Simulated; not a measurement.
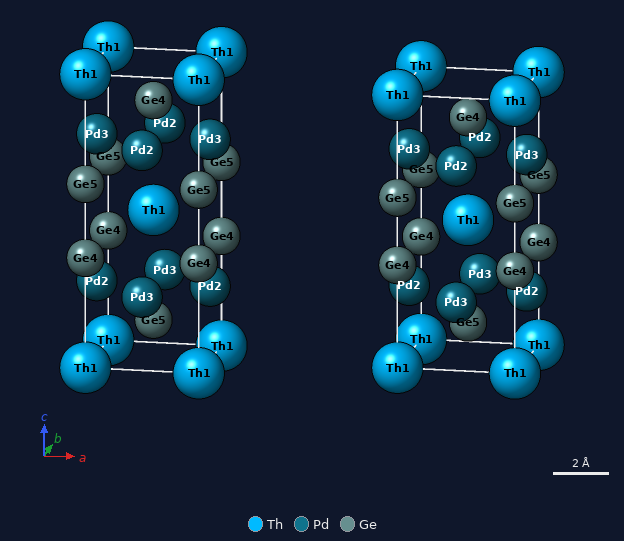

Two geometries of a crystal of ThGe₂Pd₂ (built on the ThCr2Si2 type) (coarse preliminary run), drawn at one scale. One is the start of a relaxation, the other its converged end. A spheres-only model of the conventional cell (2 times the calculation's cell), seen slightly off an axis. Lengths and directions refer to the drawn axes.

The calculation used DFT PBEsol, scalar-relativistic, plane waves, PAW. Set-up: plane-wave cutoff 420 eV; k-point mesh 6 × 6 × 6; occupations gaussian; smearing width 0.05 eV; no spin polarisation; cell relaxed at fixed volume; force threshold 0.04 eV/Å; at most 40 steps.

> Which one is relaxed?

The right one is the relaxed one. The largest moves relative to the cell, 0.023 Å, are those of Ge4 and Ge5. Ge5 goes along −c. Th and Pd stay in place. The drawn cell changes at constant volume: a = b 4.265 → 4.424 Å (+3.7 %), c 11.168 → 10.381 Å (−7.1 %). Near-neighbour distances that change, for instance: Th1–Ge4 4.177 → 3.905 Å, Ge4–Ge5 2.814 → 2.570 Å, Th1–Pd2 3.513 → 3.410 Å, Th1–Ge4 (another image) 3.328 → 3.382 Å. The space group stays I4/mmm (No. 139). Over 3 accepted moves (4 points after the start) the energy falls by 39.5 meV per atom. Largest force component: 0.6 eV/Å at the start, 0.024 eV/Å at the end. The pressure goes from −9.86 to −10.82 GPa. The SCF was repeated once at an unchanged geometry on a basis and grid sized afresh for the cell, which shifted the energy by less than 0.05 meV per atom at most.

Run time: a run of the PBEsol fixed-volume relaxation behind this (5 atoms in its input) took 5.6 s (wall time) on 4 threads of Intel Xeon 6975P-C (Granite Rapids), with a peak memory of 0.61 GiB. The command was `dft run input.yaml --threads 4 --pin off --max-ram 8192MiB --backend cpu --events-out ev --progress --plain --runs-dir out`. The host was shared with other jobs. The program was a development build.
